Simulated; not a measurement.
## Molecular dynamics of CH$_{5}$ClFSi (charge −1) (part 1 of 3)

System: CH$_{5}$ClFSi, charge −1.
Method: UKS LDA/6-31G*.

It belongs to a series of runs on one base structure; here: dynamics from the highest image of the converged band.

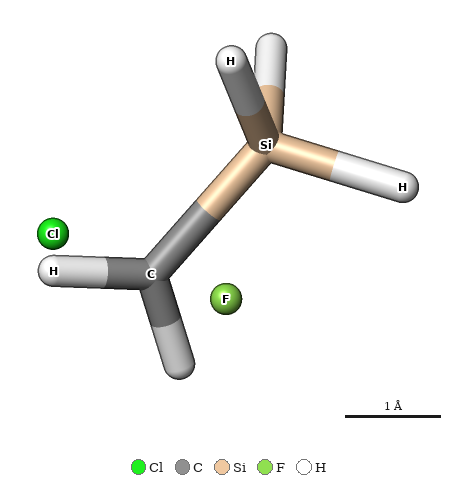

Figure 1. The starting structure (stick view, seen at a tilt).

## Results in brief

```tsv
quantity	value
outcome	finished
mean temperature over the second half	583 K
trajectory	200 steps, 100 fs
ensemble	nve
temperature in the input	300.0 K
time step	0.5 fs
potential energy (last step)	−24134.4235 eV
mean-field energy (last step)	−24134.4235 eV
largest force (length of the vector) (last step)	2.751 eV/Å
hardware	2 threads of Arm Neoverse N1, 24 GiB of memory available, shared host
wall time	5.9 min (CPU time 11 min)
peak memory	0.12 GiB
```

## Notes

So short a trajectory is not equilibrated.

## Input
```yaml
crystal:
  periodic: [false, false, false]
  atoms:
    - { symbol: Cl, position_ang: [-2.309997, -1.249337, 0.695486] }
    - { symbol: C, position_ang: [-0.220622, -0.087021, 0.851476] }
    - { symbol: Si, position_ang: [0.386646, 0.175516, -0.870541] }
    - { symbol: F, position_ang: [1.305435, 0.763265, 0.901686] }
    - { symbol: H, position_ang: [-0.82036, 0.658256, 1.377835] }
    - { symbol: H, position_ang: [0.074088, -0.954484, 1.446156] }
    - { symbol: H, position_ang: [0.438072, 1.628974, -1.282088] }
    - { symbol: H, position_ang: [1.688856, -0.522542, -1.191263] }
    - { symbol: H, position_ang: [-0.542219, -0.412628, -1.928748] }
total_charge: -1
magnetization:
  spin_polarized: true
basis:
  gaussian: { orbitals: "6-31G*" }
hamiltonian:
  xc: lda
md:
  timestep: 0.5
  n_steps: 200
  ensemble: nve
  temperature: 300.0
  initial_velocities: maxwell_boltzmann
  seed: 7040
```

Launch command:
```bash
dft run input.yaml --threads 2 --pin off --max-ram 3072MiB --backend cpu --events-out ev --progress --plain --runs-dir out
```

## The program's output
```
Engine: dft, aarch64-unknown-linux-gnu
Functional definition: SPW92
  exchange = slater_x
  correlation = pw_c
952 factors; their error is unknown
mean field evaluation 1: about -24131.2475 eV, gradient 2.7e1 eV
mean field evaluation 2: about -24123.1973 eV, gradient 5.4e1 eV
mean field evaluation 4: about -24134.4427 eV, gradient 6.0e0 eV
mean field evaluation 8: about -24134.6427 eV, gradient 4.4e-2 eV
mean field evaluation 16: about -24134.5808 eV, gradient 4.1e-5 eV
mean field -24134.58082339 eV, -886.9294862533 hartree, gradient 4.1e-5 eV, S^2 0.000000; 0 other end points of the search recorded, 0 dependent functions left out
the calculation of the forces begins
reference -24134.58085581 eV, -886.9294874445 hartree; 26, 26 occupied and 52, 52 virtual orbitals, 952 factors
md step     0: t =     0.00 fs  T =   300.0 K  F+E_penalty+E_count = -24134.58082339 eV  E_kin = 0.271446 eV  conserved = -24134.30937740 eV  (27 SCF iters)
these checks for a lower state are left out or cut short: starts, cluster_reference, orbital_swaps, neighbouring_geometries, increment
952 factors; their error is unknown
mean field -24134.57430768 eV, -886.9292468052 hartree, gradient 1.3e-5 eV, S^2 0.000000; 0 other end points of the search recorded, 0 dependent functions left out
the calculation of the forces begins
reference -24134.57434011 eV, -886.9292479970 hartree; 26, 26 occupied and 52, 52 virtual orbitals, 952 factors
md step     1: t =     0.50 fs  T =   293.0 K  F+E_penalty+E_count = -24134.57430768 eV  E_kin = 0.265085 eV  conserved = -24134.30922294 eV  (31 SCF iters)
[... from here on the SCF iterations and repeated set-up lines of each step are left out, up to the last step ...]
md step     2: t =     1.00 fs  T =   273.3 K  F+E_penalty+E_count = -24134.55622464 eV  E_kin = 0.247264 eV  conserved = -24134.30896066 eV  (31 SCF iters)
md step     3: t =     1.50 fs  T =   245.1 K  F+E_penalty+E_count = -24134.53045110 eV  E_kin = 0.221794 eV  conserved = -24134.30865692 eV  (31 SCF iters)
md step     4: t =     2.00 fs  T =   213.6 K  F+E_penalty+E_count = -24134.50160497 eV  E_kin = 0.193233 eV  conserved = -24134.30837191 eV  (31 SCF iters)
md step     5: t =     2.50 fs  T =   183.4 K  F+E_penalty+E_count = -24134.47409345 eV  E_kin = 0.165945 eV  conserved = -24134.30814863 eV  (25 SCF iters)
md step     6: t =     3.00 fs  T =   158.5 K  F+E_penalty+E_count = -24134.45139853 eV  E_kin = 0.143385 eV  conserved = -24134.30801307 eV  (25 SCF iters)
md step     7: t =     3.50 fs  T =   141.1 K  F+E_penalty+E_count = -24134.43564968 eV  E_kin = 0.127678 eV  conserved = -24134.30797190 eV  (25 SCF iters)
md step     8: t =     4.00 fs  T =   132.1 K  F+E_penalty+E_count = -24134.42750086 eV  E_kin = 0.119486 eV  conserved = -24134.30801480 eV  (24 SCF iters)
md step     9: t =     4.50 fs  T =   130.6 K  F+E_penalty+E_count = -24134.42629015 eV  E_kin = 0.118174 eV  conserved = -24134.30811625 eV  (25 SCF iters)
md step    10: t =     5.00 fs  T =   135.1 K  F+E_penalty+E_count = -24134.43044684 eV  E_kin = 0.122207 eV  conserved = -24134.30824010 eV  (24 SCF iters)
md step    11: t =     5.50 fs  T =   143.4 K  F+E_penalty+E_count = -24134.43806902 eV  E_kin = 0.129723 eV  conserved = -24134.30834637 eV  (31 SCF iters)
md step    12: t =     6.00 fs  T =   153.8 K  F+E_penalty+E_count = -24134.44753890 eV  E_kin = 0.139132 eV  conserved = -24134.30840651 eV  (31 SCF iters)
md step    13: t =     6.50 fs  T =   165.3 K  F+E_penalty+E_count = -24134.45796217 eV  E_kin = 0.149546 eV  conserved = -24134.30841641 eV  (31 SCF iters)
md step    14: t =     7.00 fs  T =   177.7 K  F+E_penalty+E_count = -24134.46921798 eV  E_kin = 0.160813 eV  conserved = -24134.30840486 eV  (31 SCF iters)
md step    15: t =     7.50 fs  T =   191.3 K  F+E_penalty+E_count = -24134.48151244 eV  E_kin = 0.173088 eV  conserved = -24134.30842396 eV  (31 SCF iters)
md step    16: t =     8.00 fs  T =   205.6 K  F+E_penalty+E_count = -24134.49458957 eV  E_kin = 0.186068 eV  conserved = -24134.30852183 eV  (31 SCF iters)
md step    17: t =     8.50 fs  T =   219.2 K  F+E_penalty+E_count = -24134.50702099 eV  E_kin = 0.198313 eV  conserved = -24134.30870807 eV  (31 SCF iters)
md step    18: t =     9.00 fs  T =   228.9 K  F+E_penalty+E_count = -24134.51607346 eV  E_kin = 0.207133 eV  conserved = -24134.30894009 eV  (28 SCF iters)
md step    19: t =     9.50 fs  T =   231.3 K  F+E_penalty+E_count = -24134.51837917 eV  E_kin = 0.209246 eV  conserved = -24134.30913321 eV  (31 SCF iters)
md step    20: t =    10.00 fs  T =   223.3 K  F+E_penalty+E_count = -24134.51121091 eV  E_kin = 0.202010 eV  conserved = -24134.30920065 eV  (31 SCF iters)
md step    21: t =    10.50 fs  T =   204.1 K  F+E_penalty+E_count = -24134.49380357 eV  E_kin = 0.184715 eV  conserved = -24134.30908885 eV  (31 SCF iters)
md step    22: t =    11.00 fs  T =   176.1 K  F+E_penalty+E_count = -24134.46815384 eV  E_kin = 0.159352 eV  conserved = -24134.30880203 eV  (31 SCF iters)
md step    23: t =    11.50 fs  T =   144.3 K  F+E_penalty+E_count = -24134.43893413 eV  E_kin = 0.130530 eV  conserved = -24134.30840421 eV  (31 SCF iters)
md step    24: t =    12.00 fs  T =   115.5 K  F+E_penalty+E_count = -24134.41248119 eV  E_kin = 0.104478 eV  conserved = -24134.30800285 eV  (31 SCF iters)
md step    25: t =    12.50 fs  T =    96.6 K  F+E_penalty+E_count = -24134.39512310 eV  E_kin = 0.087406 eV  conserved = -24134.30771674 eV  (24 SCF iters)
md step    26: t =    13.00 fs  T =    92.5 K  F+E_penalty+E_count = -24134.39135276 eV  E_kin = 0.083719 eV  conserved = -24134.30763388 eV  (25 SCF iters)
md step    27: t =    13.50 fs  T =   104.6 K  F+E_penalty+E_count = -24134.40246921 eV  E_kin = 0.094688 eV  conserved = -24134.30778100 eV  (24 SCF iters)
md step    28: t =    14.00 fs  T =   130.5 K  F+E_penalty+E_count = -24134.42616252 eV  E_kin = 0.118048 eV  conserved = -24134.30811440 eV  (24 SCF iters)
md step    29: t =    14.50 fs  T =   164.3 K  F+E_penalty+E_count = -24134.45716794 eV  E_kin = 0.148628 eV  conserved = -24134.30854029 eV  (31 SCF iters)
md step    30: t =    15.00 fs  T =   198.7 K  F+E_penalty+E_count = -24134.48870136 eV  E_kin = 0.179752 eV  conserved = -24134.30894921 eV  (31 SCF iters)
md step    31: t =    15.50 fs  T =   226.5 K  F+E_penalty+E_count = -24134.51416381 eV  E_kin = 0.204917 eV  conserved = -24134.30924728 eV  (31 SCF iters)
md step    32: t =    16.00 fs  T =   242.3 K  F+E_penalty+E_count = -24134.52863274 eV  E_kin = 0.219258 eV  conserved = -24134.30937502 eV  (31 SCF iters)
md step    33: t =    16.50 fs  T =   243.7 K  F+E_penalty+E_count = -24134.52983262 eV  E_kin = 0.220518 eV  conserved = -24134.30931489 eV  (31 SCF iters)
md step    34: t =    17.00 fs  T =   231.4 K  F+E_penalty+E_count = -24134.51844245 eV  E_kin = 0.209350 eV  conserved = -24134.30909257 eV  (31 SCF iters)
md step    35: t =    17.50 fs  T =   208.8 K  F+E_penalty+E_count = -24134.49770450 eV  E_kin = 0.188931 eV  conserved = -24134.30877390 eV  (31 SCF iters)
md step    36: t =    18.00 fs  T =   181.2 K  F+E_penalty+E_count = -24134.47240359 eV  E_kin = 0.163955 eV  conserved = -24134.30844888 eV  (31 SCF iters)
md step    37: t =    18.50 fs  T =   153.9 K  F+E_penalty+E_count = -24134.44747858 eV  E_kin = 0.139277 eV  conserved = -24134.30820151 eV  (27 SCF iters)
md step    38: t =    19.00 fs  T =   131.1 K  F+E_penalty+E_count = -24134.42672391 eV  E_kin = 0.118646 eV  conserved = -24134.30807802 eV  (25 SCF iters)
md step    39: t =    19.50 fs  T =   114.9 K  F+E_penalty+E_count = -24134.41206058 eV  E_kin = 0.103988 eV  conserved = -24134.30807270 eV  (25 SCF iters)
md step    40: t =    20.00 fs  T =   105.5 K  F+E_penalty+E_count = -24134.40360011 eV  E_kin = 0.095462 eV  conserved = -24134.30813851 eV  (24 SCF iters)
md step    41: t =    20.50 fs  T =   101.8 K  F+E_penalty+E_count = -24134.40033646 eV  E_kin = 0.092119 eV  conserved = -24134.30821764 eV  (31 SCF iters)
md step    42: t =    21.00 fs  T =   102.5 K  F+E_penalty+E_count = -24134.40102584 eV  E_kin = 0.092757 eV  conserved = -24134.30826888 eV  (31 SCF iters)
md step    43: t =    21.50 fs  T =   106.7 K  F+E_penalty+E_count = -24134.40483363 eV  E_kin = 0.096554 eV  conserved = -24134.30827922 eV  (31 SCF iters)
md step    44: t =    22.00 fs  T =   114.2 K  F+E_penalty+E_count = -24134.41154845 eV  E_kin = 0.103286 eV  conserved = -24134.30826203 eV  (31 SCF iters)
md step    45: t =    22.50 fs  T =   125.1 K  F+E_penalty+E_count = -24134.42139498 eV  E_kin = 0.113150 eV  conserved = -24134.30824510 eV  (32 SCF iters)
md step    46: t =    23.00 fs  T =   139.7 K  F+E_penalty+E_count = -24134.43461674 eV  E_kin = 0.126360 eV  conserved = -24134.30825716 eV  (30 SCF iters)
md step    47: t =    23.50 fs  T =   157.7 K  F+E_penalty+E_count = -24134.45102448 eV  E_kin = 0.142703 eV  conserved = -24134.30832104 eV  (32 SCF iters)
md step    48: t =    24.00 fs  T =   178.2 K  F+E_penalty+E_count = -24134.46965067 eV  E_kin = 0.161205 eV  conserved = -24134.30844540 eV  (32 SCF iters)
md step    49: t =    24.50 fs  T =   198.9 K  F+E_penalty+E_count = -24134.48861532 eV  E_kin = 0.179992 eV  conserved = -24134.30862333 eV  (31 SCF iters)
md step    50: t =    25.00 fs  T =   217.1 K  F+E_penalty+E_count = -24134.50524920 eV  E_kin = 0.196420 eV  conserved = -24134.30882909 eV  (31 SCF iters)
md step    51: t =    25.50 fs  T =   229.3 K  F+E_penalty+E_count = -24134.51650569 eV  E_kin = 0.207485 eV  conserved = -24134.30902092 eV  (31 SCF iters)
md step    52: t =    26.00 fs  T =   232.6 K  F+E_penalty+E_count = -24134.51963631 eV  E_kin = 0.210493 eV  conserved = -24134.30914291 eV  (31 SCF iters)
md step    53: t =    26.50 fs  T =   225.4 K  F+E_penalty+E_count = -24134.51305367 eV  E_kin = 0.203915 eV  conserved = -24134.30913909 eV  (31 SCF iters)
md step    54: t =    27.00 fs  T =   208.0 K  F+E_penalty+E_count = -24134.49717726 eV  E_kin = 0.188204 eV  conserved = -24134.30897332 eV  (31 SCF iters)
md step    55: t =    27.50 fs  T =   183.8 K  F+E_penalty+E_count = -24134.47494638 eV  E_kin = 0.166293 eV  conserved = -24134.30865335 eV  (27 SCF iters)
md step    56: t =    28.00 fs  T =   158.5 K  F+E_penalty+E_count = -24134.45163706 eV  E_kin = 0.143391 eV  conserved = -24134.30824618 eV  (31 SCF iters)
md step    57: t =    28.50 fs  T =   139.1 K  F+E_penalty+E_count = -24134.43377030 eV  E_kin = 0.125900 eV  conserved = -24134.30787045 eV  (31 SCF iters)
md step    58: t =    29.00 fs  T =   132.2 K  F+E_penalty+E_count = -24134.42727304 eV  E_kin = 0.119619 eV  conserved = -24134.30765442 eV  (24 SCF iters)
md step    59: t =    29.50 fs  T =   141.3 K  F+E_penalty+E_count = -24134.43552417 eV  E_kin = 0.127845 eV  conserved = -24134.30767925 eV  (25 SCF iters)
md step    60: t =    30.00 fs  T =   166.0 K  F+E_penalty+E_count = -24134.45813149 eV  E_kin = 0.150193 eV  conserved = -24134.30793875 eV  (25 SCF iters)
md step    61: t =    30.50 fs  T =   201.9 K  F+E_penalty+E_count = -24134.49102759 eV  E_kin = 0.182685 eV  conserved = -24134.30834262 eV  (31 SCF iters)
md step    62: t =    31.00 fs  T =   242.1 K  F+E_penalty+E_count = -24134.52783845 eV  E_kin = 0.219078 eV  conserved = -24134.30876025 eV  (31 SCF iters)
md step    63: t =    31.50 fs  T =   279.4 K  F+E_penalty+E_count = -24134.56188397 eV  E_kin = 0.252810 eV  conserved = -24134.30907447 eV  (31 SCF iters)
md step    64: t =    32.00 fs  T =   308.1 K  F+E_penalty+E_count = -24134.58799132 eV  E_kin = 0.278770 eV  conserved = -24134.30922126 eV  (30 SCF iters)
md step    65: t =    32.50 fs  T =   325.3 K  F+E_penalty+E_count = -24134.60353661 eV  E_kin = 0.294341 eV  conserved = -24134.30919545 eV  (30 SCF iters)
md step    66: t =    33.00 fs  T =   331.1 K  F+E_penalty+E_count = -24134.60858120 eV  E_kin = 0.299544 eV  conserved = -24134.30903715 eV  (31 SCF iters)
md step    67: t =    33.50 fs  T =   327.7 K  F+E_penalty+E_count = -24134.60530135 eV  E_kin = 0.296494 eV  conserved = -24134.30880700 eV  (31 SCF iters)
md step    68: t =    34.00 fs  T =   318.8 K  F+E_penalty+E_count = -24134.59706450 eV  E_kin = 0.288498 eV  conserved = -24134.30856646 eV  (31 SCF iters)
md step    69: t =    34.50 fs  T =   308.5 K  F+E_penalty+E_count = -24134.58747089 eV  E_kin = 0.279106 eV  conserved = -24134.30836451 eV  (30 SCF iters)
md step    70: t =    35.00 fs  T =   299.9 K  F+E_penalty+E_count = -24134.57958012 eV  E_kin = 0.271349 eV  conserved = -24134.30823117 eV  (30 SCF iters)
md step    71: t =    35.50 fs  T =   295.4 K  F+E_penalty+E_count = -24134.57543538 eV  E_kin = 0.267261 eV  conserved = -24134.30817438 eV  (30 SCF iters)
md step    72: t =    36.00 fs  T =   295.9 K  F+E_penalty+E_count = -24134.57592226 eV  E_kin = 0.267740 eV  conserved = -24134.30818271 eV  (30 SCF iters)
md step    73: t =    36.50 fs  T =   301.4 K  F+E_penalty+E_count = -24134.58093582 eV  E_kin = 0.272705 eV  conserved = -24134.30823046 eV  (30 SCF iters)
md step    74: t =    37.00 fs  T =   311.1 K  F+E_penalty+E_count = -24134.58978059 eV  E_kin = 0.281496 eV  conserved = -24134.30828484 eV  (27 SCF iters)
md step    75: t =    37.50 fs  T =   324.2 K  F+E_penalty+E_count = -24134.60167371 eV  E_kin = 0.293356 eV  conserved = -24134.30831726 eV  (30 SCF iters)
md step    76: t =    38.00 fs  T =   340.2 K  F+E_penalty+E_count = -24134.61616930 eV  E_kin = 0.307852 eV  conserved = -24134.30831764 eV  (30 SCF iters)
md step    77: t =    38.50 fs  T =   359.2 K  F+E_penalty+E_count = -24134.63330768 eV  E_kin = 0.325007 eV  conserved = -24134.30830055 eV  (30 SCF iters)
md step    78: t =    39.00 fs  T =   381.4 K  F+E_penalty+E_count = -24134.65338595 eV  E_kin = 0.345084 eV  conserved = -24134.30830180 eV  (29 SCF iters)
md step    79: t =    39.50 fs  T =   406.8 K  F+E_penalty+E_count = -24134.67641441 eV  E_kin = 0.368052 eV  conserved = -24134.30836195 eV  (29 SCF iters)
md step    80: t =    40.00 fs  T =   434.4 K  F+E_penalty+E_count = -24134.70151357 eV  E_kin = 0.393010 eV  conserved = -24134.30850355 eV  (29 SCF iters)
md step    81: t =    40.50 fs  T =   461.8 K  F+E_penalty+E_count = -24134.72658359 eV  E_kin = 0.417865 eV  conserved = -24134.30871832 eV  (29 SCF iters)
md step    82: t =    41.00 fs  T =   485.7 K  F+E_penalty+E_count = -24134.74845645 eV  E_kin = 0.439491 eV  conserved = -24134.30896496 eV  (29 SCF iters)
md step    83: t =    41.50 fs  T =   502.1 K  F+E_penalty+E_count = -24134.76353319 eV  E_kin = 0.454348 eV  conserved = -24134.30918494 eV  (28 SCF iters)
md step    84: t =    42.00 fs  T =   507.7 K  F+E_penalty+E_count = -24134.76869834 eV  E_kin = 0.459380 eV  conserved = -24134.30931867 eV  (29 SCF iters)
md step    85: t =    42.50 fs  T =   500.6 K  F+E_penalty+E_count = -24134.76224829 eV  E_kin = 0.452929 eV  conserved = -24134.30931953 eV  (29 SCF iters)
md step    86: t =    43.00 fs  T =   481.2 K  F+E_penalty+E_count = -24134.74459984 eV  E_kin = 0.435434 eV  conserved = -24134.30916587 eV  (29 SCF iters)
md step    87: t =    43.50 fs  T =   452.8 K  F+E_penalty+E_count = -24134.71859351 eV  E_kin = 0.409723 eV  conserved = -24134.30887050 eV  (29 SCF iters)
```
